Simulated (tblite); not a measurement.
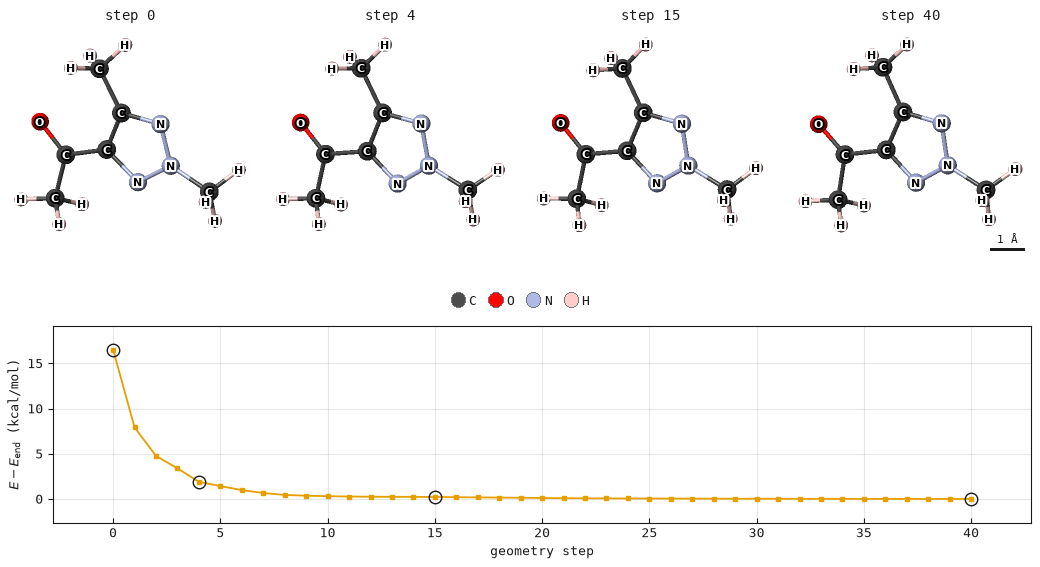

Frames of a relaxation of C₆H₉N₃O, marked on the history of the run. The picture is a ball-and-stick view, seen at a tilt.

Level of theory: GFN2-xTB geometry optimisation, gas phase (tblite). 

Describe the path.

An H atom moves most after the best rigid fit: 0.19 Å. By element the largest moves are H 0.19 Å, C 0.12 Å, N 0.12 Å, O 0.09 Å. Among the contacts that change: C–C 1.358 → 1.417 Å, C–O 1.263 → 1.212 Å, C–H 1.128 → 1.086 Å, C–N 1.373 → 1.338 Å. Bond angles that change, for instance: N–N–N 107.6° → 115.1°, C–N–N 129.6° → 122.1°, C–C–C 120.5° → 114.7°. After 40 geometry steps the energy has fallen by 16.5 kcal/mol. From step 0 to 4: C and H atoms move most (0.07 Å), energy −14.6 kcal/mol. From step 4 to 15: an H atom moves most (0.08 Å), energy −1.68 kcal/mol. From step 15 to 40: an H atom moves most (0.10 Å), energy −0.22 kcal/mol.

| step | E − E(0), kcal/mol |
| --- | --- |
| 0 | 0.00 |
| 1 | -8.60 |
| 2 | -11.76 |
| 3 | -13.13 |
| 4 | -14.63 |
| 5 | -15.10 |
| 6 | -15.53 |
| 7 | -15.86 |
| 8 | -16.07 |
| 9 | -16.16 |
| 10 | -16.21 |
| 12 | -16.27 |
| 13 | -16.28 |
| 15 | -16.30 |
| 16 | -16.32 |
| 18 | -16.37 |
| 19 | -16.39 |
| 21 | -16.43 |
| 23 | -16.46 |
| 24 | -16.46 |
| 26 | -16.48 |
| 27 | -16.48 |
| 29 | -16.49 |
| 31 | -16.50 |
| 32 | -16.50 |
| 34 | -16.51 |
| 35 | -16.51 |
| 37 | -16.52 |
| 38 | -16.52 |
| 40 | -16.52 |

Timing: the GFN2-xTB geometry optimisation behind this (19 atoms in its input) took 0.22 s on one thread of Intel Xeon 6975P-C, with a peak memory of 0.18 GiB. The host was shared, so the time is rough.
